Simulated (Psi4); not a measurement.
**CH2P2 (SMILES P#CP): ULC-BOP/pcSseg-1**

What is the vertical electron affinity of CH2P2 at ULC-BOP/pcSseg-1? 

The calculation is run with Psi4 1.11.

4 further runs of the same task are left out: 2 that didn't finish, 2 set aside as unsound or not needed.

**1. The structure to begin with**

The species is CH2P2 (5 atoms), meant as a singlet with charge 0. As SMILES, `P#CP`. Geometry: relaxed at GFN2-xTB.

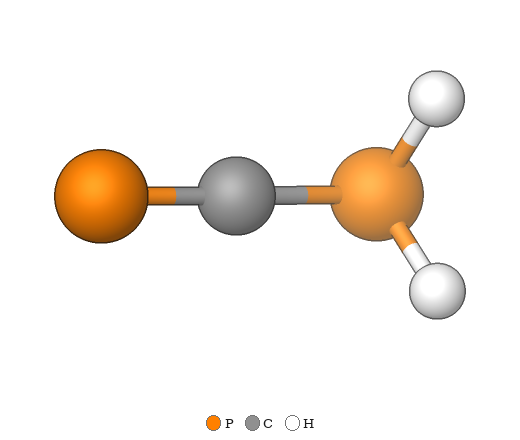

Viewed from a chosen angle; phosphorus orange, carbon grey, hydrogen white.

**2. The energy at ULC-BOP/pcSseg-1**

ch2p2.dat reads:

```
memory 1600 MB

molecule {
  P     -0.184270    -1.526160     1.855470
  C     -0.179400    -0.463280     0.711510
  P     -0.345190     0.838030    -0.445400
  H     -0.313860     0.025160    -1.585910
  H      1.022730     1.126250    -0.535670
  units angstrom
  no_reorient
  no_com
}

set {
  basis pcSseg-1
  reference uks
  scf_type pk
}

energy("lc-bop")
```

The run is started by

```console
$ psi4 -n 1 ch2p2.dat ch2p2.out
```

ch2p2.out:

```text
[...]
  Running in c1 symmetry.
[...]
  Nuclear repulsion =  112.277776165079047
[...]
  Multiplicity = 1
[...]
  Nalpha       = 19
  Nbeta        = 19
[...]
    Number of basis functions: 75
[...]
   @UKS iter   1:  -721.16721078650289   -5.44208e-01   6.76717e-03 DIIS/ADIIS
[...]
   @UKS iter   8:  -721.25824112498969   -1.42023e-07   9.26478e-07 DIIS
[...]
   @S^2 Observed:               -6.039613254E-14
[...]
    Orbital Energies [Eh]
    ---------------------
    Alpha Occupied:
       1A    -76.597364     2A    -76.584472     3A    -10.174098
       4A     -6.579538     5A     -6.566266     6A     -4.801184
       7A     -4.799729     8A     -4.794263     9A     -4.787562
      10A     -4.785922    11A     -4.782886    12A     -0.915207
      13A     -0.813831    14A     -0.604235    15A     -0.539939
      16A     -0.481953    17A     -0.445429    18A     -0.390040
      19A     -0.355697
    Alpha Virtual:
      20A      0.023443    21A      0.033522    22A      0.121560
      23A      0.137647    24A      0.154792    25A      0.210935
[...]
  @UKS Final Energy:  -721.25824112498969
   => Energetics <=
    Nuclear Repulsion Energy =            112.2777761650790467
    One-Electron Energy =               -1219.4714777319688892
    Two-Electron Energy =                 428.9874322905839108
    DFT Exchange-Correlation Energy =     -43.0519718486838059
    Empirical Dispersion Energy =           0.0000000000000000
    VV10 Nonlocal Energy =                  0.0000000000000000
    Total Energy =                       -721.2582411249896950
[...]
 Multipole Moments:
 ------------------------------------------------------------------------------------
     Multipole            Electronic (a.u.)      Nuclear  (a.u.)        Total (a.u.)
 ------------------------------------------------------------------------------------
 L = 1.  Multiply by 2.5417464519 to convert [e a0] to [Debye]
 Dipole X            :         15.9141616          -15.7025470            0.2116146
 Dipole Y            :         22.5692477          -22.5826429           -0.0133953
 Dipole Z            :        -44.2772941           44.0278408           -0.2494533
 Magnitude           :                                                    0.3273944
[...]
```

Wall time 3.9 s (1 thread of Intel Xeon 6975P-C (Granite Rapids), shared host); peak memory 0.48 GiB.

**3. The doublet anion at the same level**

run.py reads:

```python
import psi4

psi4.set_memory(1600000000)
psi4.set_num_threads(1)
psi4.core.set_output_file('output.dat', False)

geom = psi4.geometry("""
-1 2
P     -0.184270    -1.526160     1.855470
C     -0.179400    -0.463280     0.711510
P     -0.345190     0.838030    -0.445400
H     -0.313860     0.025160    -1.585910
H      1.022730     1.126250    -0.535670
no_reorient
no_com
""")

options = {'basis': 'pcSseg-1', 'reference': 'uks', 'scf_type': 'pk'}
psi4.set_options(options)

result = psi4.energy('LC-BOP', molecule=geom)
print('E =', round(result, 9))
```

The run is started by

```console
$ python run.py
```

output.dat:

```text
[...]
  Running in c1 symmetry.
[...]
  Nuclear repulsion =  112.277776165079047
[...]
  Multiplicity = 2
[...]
  Nalpha       = 20
  Nbeta        = 19
[...]
    Number of basis functions: 75
[...]
   @UKS iter   1:  -721.04541452042668   -4.22412e-01   8.85902e-03 DIIS/ADIIS
[...]
   @UKS iter  11:  -721.24622989044622   -5.46971e-08   7.02307e-07 DIIS
[...]
   @S^2 Observed:                7.559286326E-01
[...]
    Orbital Energies [Eh]
    ---------------------
    Alpha Occupied:
       1A    -76.401480     2A    -76.315765     3A     -9.905524
       4A     -6.381191     5A     -6.298573     6A     -4.602320
       7A     -4.601940     8A     -4.596666     9A     -4.520033
      10A     -4.517071    11A     -4.516559    12A     -0.688388
      13A     -0.586116    14A     -0.390781    15A     -0.350564
      16A     -0.259440    17A     -0.225544    18A     -0.183887
      19A     -0.135206    20A      0.000267
    Alpha Virtual:
      21A      0.254254    22A      0.297670    23A      0.306770
      24A      0.334463    25A      0.420437    26A      0.540735
[...]
  @UKS Final Energy:  -721.24622989044622
   => Energetics <=
    Nuclear Repulsion Energy =            112.2777761650790467
    One-Electron Energy =               -1228.2000070897299793
    Two-Electron Energy =                 437.8340441146875719
    DFT Exchange-Correlation Energy =     -43.1580430804829476
    Empirical Dispersion Energy =           0.0000000000000000
    VV10 Nonlocal Energy =                  0.0000000000000000
    Total Energy =                       -721.2462298904462159
[...]
 Multipole Moments:
 ------------------------------------------------------------------------------------
     Multipole            Electronic (a.u.)      Nuclear  (a.u.)        Total (a.u.)
 ------------------------------------------------------------------------------------
 L = 1.  Multiply by 2.5417464519 to convert [e a0] to [Debye]
 Dipole X            :         16.1816825          -15.7025470            0.4791355
 Dipole Y            :         24.0178282          -22.5826429            1.4351853
 Dipole Z            :        -46.1541318           44.0278408           -2.1262910
 Magnitude           :                                                    2.6096822
[...]
```

On the terminal:

```text
E = -721.24622989
```

Wall time 4.5 s (1 thread of Intel Xeon 6975P-C (Granite Rapids), shared host); peak memory 0.48 GiB.

**4. Summary of results**

Level: ULC-BOP/pcSseg-1.

```
                                         quantity          value
                      singlet CH2P2: total energy  -721.25824 Eh
                     singlet CH2P2: dipole moment         0.83 D
                       singlet CH2P2: HOMO energy       -9.68 eV
                       singlet CH2P2: LUMO energy        0.64 eV
                     singlet CH2P2: HOMO–LUMO gap       10.32 eV
                      doublet anion: total energy  -721.24623 Eh
doublet anion: HOMO energy (highest over α and β)        0.01 eV
 doublet anion: LUMO energy (lowest over α and β)        6.92 eV
                              doublet anion: ⟨S²⟩          0.756
vertical electron affinity (to the doublet anion)      -0.327 eV
```

In words: The anion lies 0.33 eV (31.5 kJ/mol) above the neutral: the electron isn't bound at this level, and such a value depends on the basis. Without diffuse functions anions come out too high. The HOMO (doublet anion) lies at positive energy, 0.01 eV; only total energies tell whether the electron is bound.
